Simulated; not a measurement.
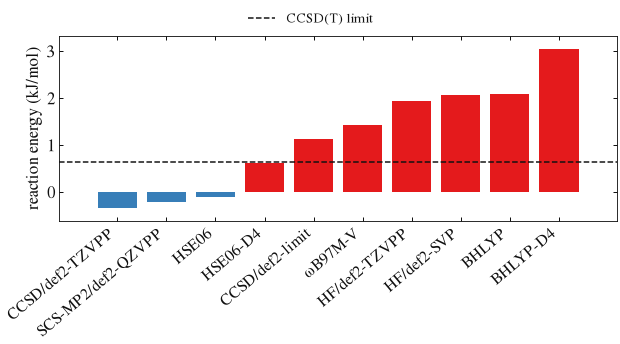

Electronic reaction energy of CH₆S₂Si (C[SiH2]SS) + CH₄AlFSi (F[SiH]1[CH2][AlH]1) → SiH₃S₂F (F[SiH2]SS) + C₂H₇AlSi (C[SiH]1[CH2][AlH]1) (SMILES in brackets) at several levels (functionals in def2-TZVPP unless a basis is named), isolated molecules at PBE0-D4 triple-zeta geometries, minima by their frequencies, no zero-point or thermal terms. The line is frozen-core CCSD(T) at the basis limit (MP2 extrapolated from triple and quadruple zeta, plus CCSD(T) less MP2 in a smaller set). No dispersion term is added to HSE06 and BHLYP. The distance of CCSD/def2-TZVPP, SCS-MP2/def2-QZVPP and HF/def2-SVP to the limit includes basis error.

Q: What do zero-point energy and temperature add?

A: Zero-point change 0.8 kJ/mol; at 298.15 K and 1 bar the CCSD(T) limit plus thermal terms gives an enthalpy of reaction of 1.4 and a free energy of 1.4 kJ/mol (harmonic PBE0-D4 modes, ideal gas).

Q: Give the values.

A:
```csv
level,kJ/mol,less CCSD(T) limit
CCSD/def2-TZVPP,−0.3,−1.0
SCS-MP2/def2-QZVPP,−0.2,−0.8
HSE06,−0.1,−0.7
HSE06-D4,0.6,0.0
CCSD/def2-limit,1.1,0.5
ωB97M-V,1.4,0.8
HF/def2-TZVPP,1.9,1.3
HF/def2-SVP,2.1,1.4
BHLYP,2.1,1.5
BHLYP-D4,3.1,2.4
CCSD(T) limit,0.6,0.0
```

Note: one conformer of each flexible molecule.
